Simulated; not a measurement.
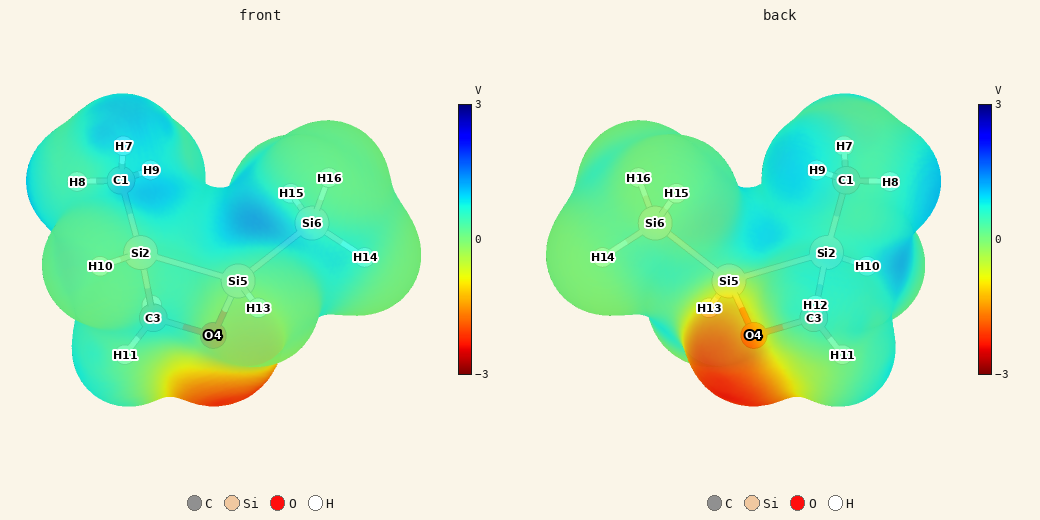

*C2H10OSi3. The molecular electrostatic potential painted on the density surface at 0.002 e/bohr³, seen from the front and from behind; red is negative and blue positive.*

Method: RKS r2SCAN-D4/6-31G.

```xyz
16

C    -1.9679   -1.1091    0.6731
Si   -0.1122   -0.9241    1.0963
C     1.1791   -1.6485   -0.2030
O     1.9983   -0.4396   -0.5248
Si    1.1568    0.9201    0.2958
Si    0.1655    2.4412   -1.2191
H    -2.5801   -0.5062    1.3538
H    -2.2819   -2.1557    0.7685
H    -2.1637   -0.7789   -0.3528
H     0.1488   -1.3678    2.5156
H     1.8467   -2.4262    0.1843
H     0.7020   -2.0196   -1.1201
H     2.1072    1.6487    1.2177
H     1.1794    3.0957   -2.1162
H    -0.8457    1.7296   -2.0770
H    -0.5549    3.5175   -0.4480
```

**Where is the surface potential most negative and most positive?**

The most negative region (about −2.3 V) lies over O4, the most positive (about +1.2 V) over Si2 and Si5. O4 is a likely acceptor of a hydrogen bond.

Run time: the r2SCAN-D4/6-31G relaxation behind this (16 atoms in its input) took 3 min (wall time) on 2 threads of Arm Neoverse N1, with a peak memory of 0.19 GiB. The host was shared, so the time is rough. The program was a development build.
